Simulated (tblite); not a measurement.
# Frequency calculation of C$_{2}$H$_{9}$AlB$_{2}$S$_{2}$

The run: frequency calculation of C$_{2}$H$_{9}$AlB$_{2}$S$_{2}$. Method and program: GFN2-xTB harmonic vibrations, gas phase (tblite 0.8.0).

It belongs to a series of runs on one base structure; here: H on C replaced by BH2.

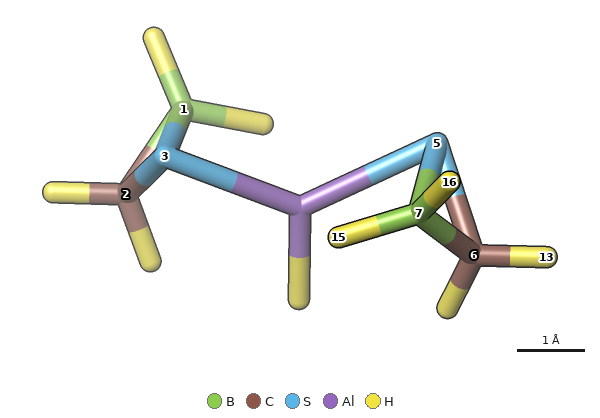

**Figure 1.** The structure as given in the input (stick view, seen at a tilt; atoms are numbered from 1 in the order of the input). Sticks mark near contacts. Bond lengths as drawn: Al–H 1.53 Å, Al–S 2.26 Å, B–C 1.55 Å, B–H 1.17 to 1.24 Å, B–S 2.00 Å, C–H 1.08 to 1.09 Å and C–S 1.84 Å.

The input
```
{"job": {"kind": "ir", "xc": "GFN2-xTB", "basis": "xTB"}, "charge": 0, "multiplicity": 1}
B     -2.354822     0.831869     0.655563
C     -2.720491    -0.475177    -0.094486
S     -1.493745    -0.881107     1.209562
Al    -0.009664     0.169968    -0.137287
S      1.603450     1.675548     0.367388
C      2.657674     0.678161    -0.757424
B      2.442324    -0.125670     0.550804
H     -1.491099     1.523306     0.090570
H     -3.030079     1.330395     1.466032
H     -3.641463    -1.007755     0.104427
H     -2.348845    -0.698419    -1.094724
H     -0.114460    -0.194517    -1.619588
H      3.575989     1.215628    -0.954823
H      2.145581     0.425580    -1.686039
H      1.535088    -0.973194     0.488464
H      3.236964    -0.218189     1.400151
```

The first line tells a small driver script what to run in tblite; the rest is the geometry in Å.

Hardware: 1 CPU thread, shared host.

Command:
```bash
OMP_NUM_THREADS=1 python <driver script> task.json out
```

What the program printed
```
mode    cm-1     km/mol
  1      43.7      0.63
  2     102.0      0.63
  3     102.5      2.07
  4     163.0      0.17
  5     172.6      3.36
  6     190.6      6.26
  7     233.9     65.39
  8     310.9      5.67
  9     381.1     32.80
 10     408.0    173.70
 11     441.2      9.37
 12     511.5     70.01
 13     632.0     31.84
 14     637.1      0.15
 15     648.7     28.66
 16     650.7      0.52
 17     675.3    180.50
 18     722.9     23.12
 19     733.7    131.47
 20     852.0     29.99
 21     858.3    181.52
 22     915.3      4.71
 23     916.3     24.01
 24     960.3     10.69
 25     961.5     34.22
 26    1010.7      0.64
 27    1012.2     21.35
 28    1051.6      0.32
 29    1054.4     13.79
 30    1159.0     20.80
 31    1163.8     87.54
 32    1428.1      9.90
 33    1429.2      1.71
 34    1835.7    161.16
 35    1944.8     21.91
 36    1983.7    468.89
 37    2675.1    103.43
 38    2675.4     57.83
 39    2950.0     18.27
 40    2951.1      1.13
 41    3065.1     11.79
 42    3066.1     10.32
```

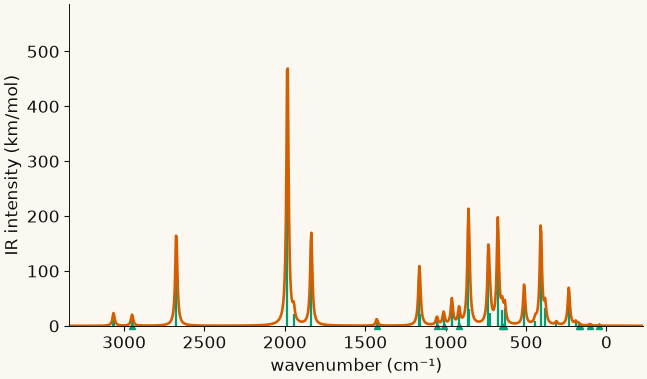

**Figure 2.** Harmonic infrared spectrum, unscaled: sticks (degenerate modes added up, dark ones marked on the axis) with a Lorentzian envelope of 16 cm⁻¹ full width, scaled to the tallest stick. 42 modes from 44 to 3066 cm⁻¹, none imaginary. The strongest line is at 1984 cm⁻¹ (469 km/mol).

Key numbers

```csv
quantity,value
outcome,converged
total energy,−515.7341 eV
zero-point energy,65.3040 kcal/mol
wall time,0.6 s
peak memory,0.18 GiB
```

Hardware: one thread of Arm Neoverse V2. The machine was shared with other jobs.
